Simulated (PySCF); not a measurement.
# NMR shielding calculation, with input and output: C3H7BF2S

The run: NMR shielding calculation of C3H7BF2S. Method and program: GIAO KT2/pcSseg-1 NMR shielding, non-relativistic, IEF-PCM dichloromethane (PySCF 2.14.0).

The geometry comes from this level: GFN2-xTB. It belongs to a series of runs on one base structure; here: solvent dichloromethane; KT2/pcSseg-1; aux def2-universal-jkfit; level_shift 0.1. Figures and captions count atoms from 1; the log counts them from 0 in places.

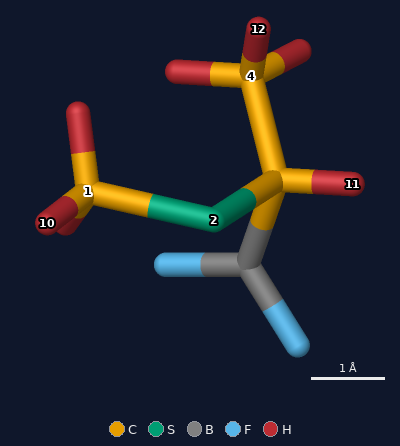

The structure as given in the input (stick view, seen at a tilt; atoms are numbered from 1 in the order of the input). Bond lengths as drawn: B–C 1.57 Å, B–F 1.32 Å, C–C 1.52 Å, C–H 1.08 to 1.09 Å and C–S 1.82 to 1.87 Å.

**Input file**
```
{"job": {"kind": "nmr", "xc": "KT2", "basis": "pcSseg-1", "solvent": "dichloromethane", "pop": true, "scf": {"aux": "def2-universal-jkfit", "level_shift": 0.1}}, "charge": 0, "multiplicity": 1}
C      1.871833     0.339026     0.421529
S      0.381702     0.731912     1.385272
C     -0.996243     0.055040     0.324665
C     -0.751070    -1.391285    -0.074700
B     -1.037185     1.168359    -0.785590
F     -1.760660     2.263853    -0.669491
F     -0.270981     1.140393    -1.863723
H      2.040124    -0.733513     0.423073
H      1.781057     0.718503    -0.590376
H      2.689021     0.838234     0.932004
H     -1.847813     0.121109     1.004003
H     -0.490625    -1.987839     0.797367
H      0.047139    -1.463934    -0.809269
H     -1.656978    -1.800330    -0.516928
```

The first line tells a small driver script what to run in PySCF; the rest is the geometry in Å.

Run as:
```bash
OMP_NUM_THREADS=1 python <driver script> task.json out
```

**Output**
```
final grid: 117392 points
cycle   1  E = -749.4784983376  dE =  5.588e-01  |g| = 8.190e-01  |ddm| = 3.222e+00
cycle   2  E = -749.3689897306  dE =  1.095e-01  |g| = 1.223e+00  |ddm| = 1.108e+00
cycle   3  E = -749.5868438559  dE = -2.179e-01  |g| = 1.264e-01  |ddm| = 5.336e-01
cycle   4  E = -749.5905937229  dE = -3.750e-03  |g| = 2.342e-02  |ddm| = 1.244e-01
cycle   5  E = -749.5907120149  dE = -1.183e-04  |g| = 7.255e-03  |ddm| = 2.719e-02
cycle   6  E = -749.5907230043  dE = -1.099e-05  |g| = 2.612e-03  |ddm| = 9.234e-03
cycle   7  E = -749.5907243198  dE = -1.316e-06  |g| = 6.073e-04  |ddm| = 2.205e-03
cycle   8  E = -749.5907243865  dE = -6.667e-08  |g| = 1.522e-04  |ddm| = 4.618e-04
cycle   9  E = -749.5907243915  dE = -5.036e-09  |g| = 4.291e-05  |ddm| = 1.372e-04
cycle  10  E = -749.5907243919  dE = -3.590e-10  |g| = 1.381e-05  |ddm| = 3.261e-05
level shift removed, Fock matrix diagonalised once more
converged SCF energy = -749.5907243919

GIAO shielding tensors (ppm)
atom      isotropic    diamagn.    paramagn.     s11        s22        s33       span
  0 C      170.655     252.663     -82.007    156.814    167.663    187.488     30.674
  1 S      526.034    1059.910    -533.876    360.358    520.790    696.955    336.598
  2 C      156.169     256.495    -100.326    139.137    159.913    169.457     30.321
  3 C      169.787     248.612     -78.825    147.350    173.405    188.605     41.255
  4 B       79.846     195.290    -115.444     64.688     81.493     93.358     28.670
  5 F      258.967     468.429    -209.462    133.859    304.494    338.550    204.691
  6 F      258.614     472.218    -213.605    112.144    292.382    371.315    259.171
  7 H       29.161      31.097      -1.936     23.665     27.532     36.285     12.620
  8 H       29.568      31.448      -1.880     23.871     29.157     35.675     11.804
  9 H       29.596      28.950       0.646     24.583     26.364     37.841     13.258
 10 H       29.112      31.720      -2.607     24.654     26.679     36.003     11.349
 11 H       30.437      30.239       0.198     26.128     28.350     36.832     10.703
 12 H       30.022      31.713      -1.692     26.058     29.495     34.511      8.453
 13 H       29.898      28.955       0.944     24.862     27.087     37.746     12.884
```

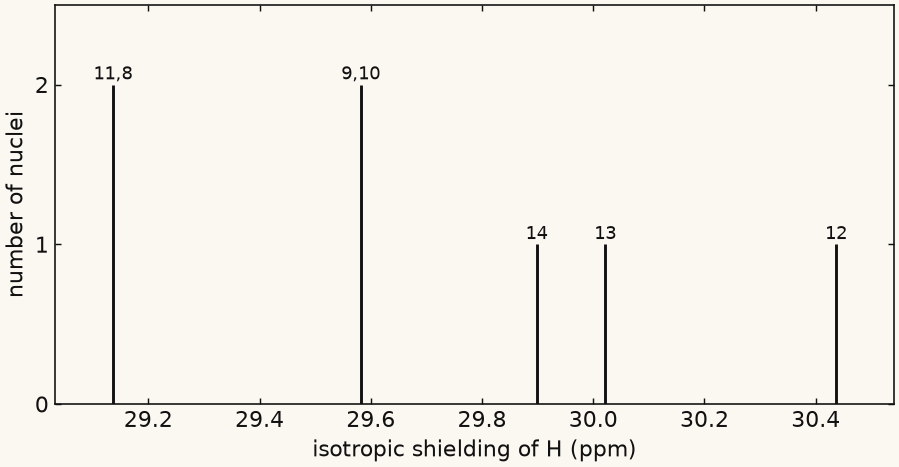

Isotropic shieldings of the hydrogen nuclei in this fixed geometry, labelled by atom number; shielding grows to the right, so chemical shift grows to the left. The least shielded is H11 (29.1 ppm), the most shielded H12 (30.4 ppm).

**Results in brief**

```tsv
quantity	value
outcome	converged
total energy	−749.590724 hartree
HOMO	−5.58 eV
LUMO	−1.05 eV
dipole moment	2.71 D
isotropic shielding, C	156.2 to 170.7 ppm
isotropic shielding, S	526.0 ppm
isotropic shielding, B	79.8 ppm
isotropic shielding, F	258.6 to 259.0 ppm
isotropic shielding, H	29.1 to 30.4 ppm
hardware	1 CPU thread, shared host
wall time	30 s
peak memory	0.93 GiB
```

Settings chosen away from the usual ones: solvent dichloromethane; KT2/pcSseg-1; aux def2-universal-jkfit; level_shift 0.1.

Hardware used: one thread of Arm Neoverse N1. The machine was shared with other jobs.
